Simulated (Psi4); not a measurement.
# CsI (SMILES [I][Cs]) at FNO-CCSD/def2-TZVPP (density fitting, core potential, density fitting for correlation)

What is the energy change on altering one bond length of CsI at FNO-CCSD/def2-TZVPP (density fitting, core potential, density fitting for correlation)? 

Program for the calculation: Psi4 1.11.

1 further run of the same task is left out (set aside as unsound or not needed).

## (1) The structure to begin with

CsI has 2 atoms, charge 0, and is taken as a singlet. SMILES: `[I][Cs]`. The bond length is the measured one.

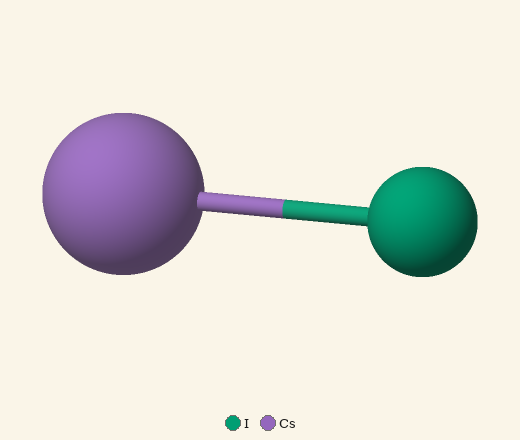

The structure, seen from a chosen angle (iodine teal, caesium purple).

## (2) A single-point energy at FNO-CCSD/def2-TZVPP (density fitting, core potential, density fitting for correlation)

Input file calc.in:

```
memory 1600 MB

molecule molecule1 {
  0 1
  I      0.000000     0.000000     0.000000
  Cs     0.000000     0.000000     3.315192
}

set globals {
  basis           def2-TZVPP
  reference       rhf
  num_frozen_docc 4
  cc_type         df
  scf_type        df
}

e, wfn = energy("fno-ccsd", return_wfn=True)
```

Started as:

```sh
$ psi4 -i calc.in -o calc.out -n 1
```

calc.out:

```text
[...]
    !!!  WARNING: ECP capability is in beta. Please check occupations closely.  !!!
[...]
  Running in c2v symmetry.
[...]
  Nuclear repulsion =   35.914925108636247
[...]
  Multiplicity = 1
[...]
  Nalpha       = 17
  Nbeta        = 17
[...]
    Number of basis functions: 86
[...]
   @DF-RHF iter   1:  -316.43792756809700   -3.42136e+00   1.34365e-02 DIIS/ADIIS
[...]
   @DF-RHF iter  11:  -316.61444188571852   -1.25056e-12   1.37251e-09 DIIS
[...]
    Orbital Energies [Eh]
    ---------------------
    Doubly Occupied:
       1A1    -7.617877     2A1    -5.466207     1B2    -5.466036
       1B1    -5.466036     3A1    -2.160366     2B2    -2.160138
       2B1    -2.160138     4A1    -2.159933     1A2    -2.159933
       5A1    -1.321131     6A1    -0.775341     3B1    -0.687142
       3B2    -0.687142     7A1    -0.676893     8A1    -0.288280
       4B1    -0.281415     4B2    -0.281415
[...]
  @DF-RHF Final Energy:  -316.61444188571852
   => Energetics <=
    Nuclear Repulsion Energy =             35.9149251086362469
    One-Electron Energy =                -625.4278919176895215
    Two-Electron Energy =                 272.8985249233347758
    Total Energy =                       -316.6144418857185201
[...]
 Multipole Moments:
 ------------------------------------------------------------------------------------
     Multipole            Electronic (a.u.)      Nuclear  (a.u.)        Total (a.u.)
 ------------------------------------------------------------------------------------
 L = 1.  Multiply by 2.5417464519 to convert [e a0] to [Debye]
 Dipole X            :          0.0000000            0.0000000            0.0000000
 Dipole Y            :          0.0000000            0.0000000            0.0000000
 Dipole Z            :         57.4023032          -52.5783704            4.8239328
 Magnitude           :                                                    4.8239328
[...]
      * MP2 total energy:                  -317.253166017263
[...]
      * CCSD total energy:                 -317.237737896055
[...]
```

Run time: 13 s. Hardware: 1 thread of Intel Xeon Platinum 8259CL at 2.50GHz (Skylake/Cascade Lake), shared host; peak memory 0.26 GiB.

## (3) The distorted shape

Input file csi.xyz:

```xyz
2
CsI
I      0.000000     0.000000    -2.320608
Cs     0.000000     0.000000     3.315192
```

Input file job.py:

```python
import psi4

psi4.set_memory('1600 MB')
psi4.set_num_threads(1)
psi4.set_output_file('output.dat', False)

with open('csi.xyz') as f:
    atoms = ''.join(f.readlines()[2:])
molecule = psi4.geometry('0 1\n' + atoms + '')

psi4.set_options({
    'basis': 'def2-TZVPP',
    'reference': 'rhf',
    'num_frozen_docc': 4,
    'cc_type': 'df',
    'scf_type': 'df',
})

e, wfn = psi4.energy('fno-ccsd', return_wfn=True)
print(f'total energy {e:.8f} hartree = {e * 27.211386:.5f} eV')
```

Started as:

```sh
$ python job.py
```

output.dat:

```text
[...]
    !!!  WARNING: ECP capability is in beta. Please check occupations closely.  !!!
[...]
  Running in c2v symmetry.
[...]
  Nuclear repulsion =   21.126525497844138
[...]
  Multiplicity = 1
[...]
  Nalpha       = 17
  Nbeta        = 17
[...]
    Number of basis functions: 86
[...]
   @DF-RHF iter   1:  -316.36450546741094   -3.51355e+00   1.39996e-02 DIIS/ADIIS
[...]
   @DF-RHF iter  11:  -316.56639440981098   -2.72848e-12   4.07915e-09 DIIS
[...]
    Orbital Energies [Eh]
    ---------------------
    Doubly Occupied:
       1A1    -7.559209     2A1    -5.407891     1B1    -5.407146
       1B2    -5.407146     3A1    -2.101856     2B1    -2.101578
       2B2    -2.101578     4A1    -2.100753     1A2    -2.100753
       5A1    -1.398175     3B1    -0.761456     3B2    -0.761456
       6A1    -0.758966     7A1    -0.702540     8A1    -0.222189
       4B2    -0.220361     4B1    -0.220361
[...]
  @DF-RHF Final Energy:  -316.56639440981098
   => Energetics <=
    Nuclear Repulsion Energy =             21.1265254978441384
    One-Electron Energy =                -596.7190121746998557
    Two-Electron Energy =                 259.0260922670447599
    Total Energy =                       -316.5663944098109823
[...]
 Multipole Moments:
 ------------------------------------------------------------------------------------
     Multipole            Electronic (a.u.)      Nuclear  (a.u.)        Total (a.u.)
 ------------------------------------------------------------------------------------
 L = 1.  Multiply by 2.5417464519 to convert [e a0] to [Debye]
 Dipole X            :          0.0000000            0.0000000            0.0000000
 Dipole Y            :          0.0000000            0.0000000            0.0000000
 Dipole Z            :         99.2691282          -89.3828111            9.8863172
 Magnitude           :                                                    9.8863172
[...]
      * MP2 total energy:                  -317.196599292288
[...]
      * CCSD total energy:                 -317.183698218838
[...]
```

On the terminal:

```text
total energy -317.18369822 hartree = -8631.00805 eV
```

It took 17 s on 1 thread of Intel Xeon Platinum 8259CL at 2.50GHz (Skylake/Cascade Lake), shared host; peak memory 0.25 GiB.

## (4) Results

Level: FNO-CCSD/def2-TZVPP (density fitting, core potential, density fitting for correlation), 4 core orbitals frozen.

```
                                                          quantity          value
                                         first shape: total energy  -317.23774 Eh
                  first shape: HOMO energy (Hartree–Fock orbitals)       -7.66 eV
                  first shape: LUMO energy (Hartree–Fock orbitals)       -0.29 eV
                first shape: HOMO–LUMO gap (Hartree–Fock orbitals)        7.37 eV
          first shape: correlation energy (4 core orbitals frozen)     -623.3 mEh
                                        first shape: T1 diagnostic          0.005
                                     distorted shape: total energy  -317.18370 Eh
              distorted shape: HOMO energy (Hartree–Fock orbitals)       -6.00 eV
              distorted shape: LUMO energy (Hartree–Fock orbitals)       -1.19 eV
            distorted shape: HOMO–LUMO gap (Hartree–Fock orbitals)        4.81 eV
      distorted shape: correlation energy (4 core orbitals frozen)     -617.3 mEh
                                    distorted shape: T1 diagnostic          0.006
energy change with the I1–Cs2 bond stretched from 3.315 to 5.636 Å       1.470 eV
```

What this shows: With the I1–Cs2 bond stretched from 3.315 to 5.636 Å the energy rises by 1.47 eV (34 kcal/mol). The first shape isn't relaxed at this level, so the change isn't measured from a minimum.
